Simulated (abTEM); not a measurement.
# RbH seen along [110] in a scanning transmission electron microscope

RbH (space group Fm3̄m, No. 225), with a = 6.018 Å. Multislice simulation (abTEM) with 200 keV electrons focused to a probe of 18 mrad half-angle, through 34 Å of crystal along [110], averaged over 2 snapshots of vibrating atoms. The potential is that of free atoms plus the change by bonding from a PBE density from GPAW (a 550 eV cutoff and 7 × 7 × 7 k-points). The annular bright-field detector collects from 9 to 18 mrad. Columns that are equal by symmetry are averaged. Symbols in the lower left quarter mark the atom columns.

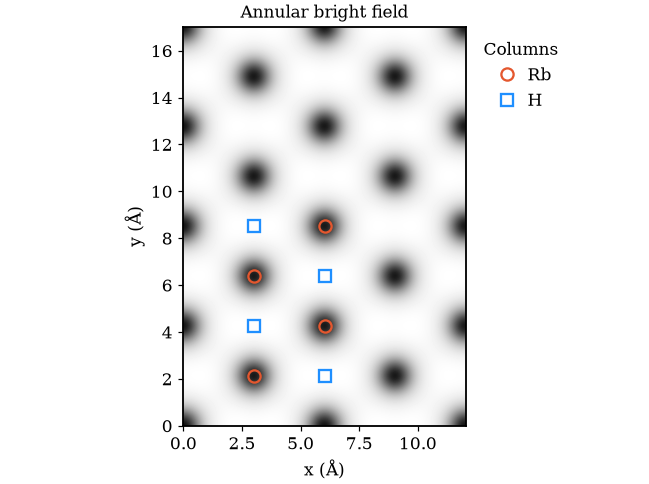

In the annular bright field atoms are dark: the Rb column lies about 37 % under the open gap. H hardly shows in this way.

The structure is taken as given: this run doesn't tell whether it is the form that the compound takes at room conditions.

Cost of the run (abTEM, STEM image, RbH): 83 s of wall time on 1 thread of Intel Xeon at 2.80GHz (Skylake/Cascade Lake), shared host.
